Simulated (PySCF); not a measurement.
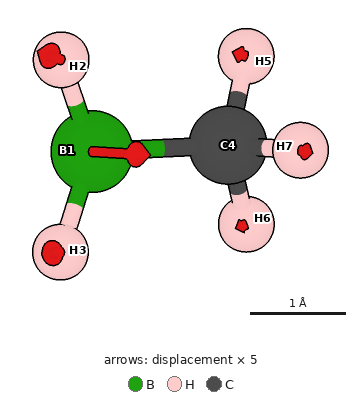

A relaxation of CH$_{5}$B. The starting structure is drawn; red arrows show the displacements, 5 times their true length. The two geometries are superimposed by the best rigid fit.

Style: ball-and-stick. Shown at a tilt.

It is one of the separated products of a reaction.

Level of theory: RKS PBE0-D4/def2-TZVP, density fitting in PySCF 2.14.0. 

Q: Which element moves most?

A: Boron: up to 0.19 Å, against 0.09 Å for hydrogen.

Q: What happened in the run?

A: After 8 geometry steps the energy has fallen by 37.0 kJ/mol. B1 moves most after the best rigid fit: 0.19 Å. By element the largest moves are B 0.19 Å, H 0.09 Å, C 0.01 Å. Among the contacts that change: B1–C4 1.588 → 1.548 Å, B1–H2 1.215 → 1.199 Å, C4–H7 1.096 → 1.105 Å, C4–H5 1.098 → 1.091 Å. Bond angles that change, for instance: B1–C4–H7 108.6° → 103.3°, H2–B1–C4 116.2° → 120.9°, H2–B1–H3 114.0° → 118.1°.

Cost: the PBE0-D4/def2-TZVP relaxation behind this (7 atoms in its input) needed 56 s of wall time on 4 threads of Intel Xeon at 2.5 GHz. The host was shared, so the time is rough.
